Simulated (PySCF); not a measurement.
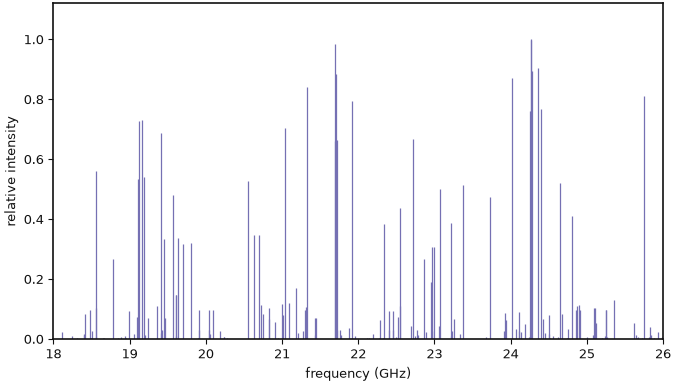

C₃H₅ClOSi, SMILES CC1=C(Cl)O[SiH2]1. Simulated rotational absorption lines between 18 and 26 GHz at 5 K: rigid rotor with the equilibrium constants and dipole of one optimised conformer (PBE0-D3(BJ)/def2-SVP, PySCF 2.14.0), commonest isotopes; no centrifugal distortion, hyperfine structure, internal rotation or nuclear-spin weights; lines within 1 MHz of each other are summed.

### What are the rotational constants, and what kind of rotor is it?

Rotational constants A, B, C = 3.584, 1.922, 1.280 GHz; Ray's κ = −0.44, an asymmetric top on the prolate side.

### Which dipole components drive the lines?

|μa|, |μb|, |μc| = 1.70, 1.55, 0.01 D; a-type lines carry 57 % of the intensity in this range.

Caveats: coarse grid, loose stop and no frequency check, small forces are noise and the end may be a saddle.

Time and hardware: the PBE0-D3(BJ)/def2-SVP geometry optimisation behind this (11 atoms in its input) took 55 s (wall time) on one thread of Arm Neoverse V1, with a peak memory of 0.51 GiB. The host was shared with other jobs, which can slow a run.
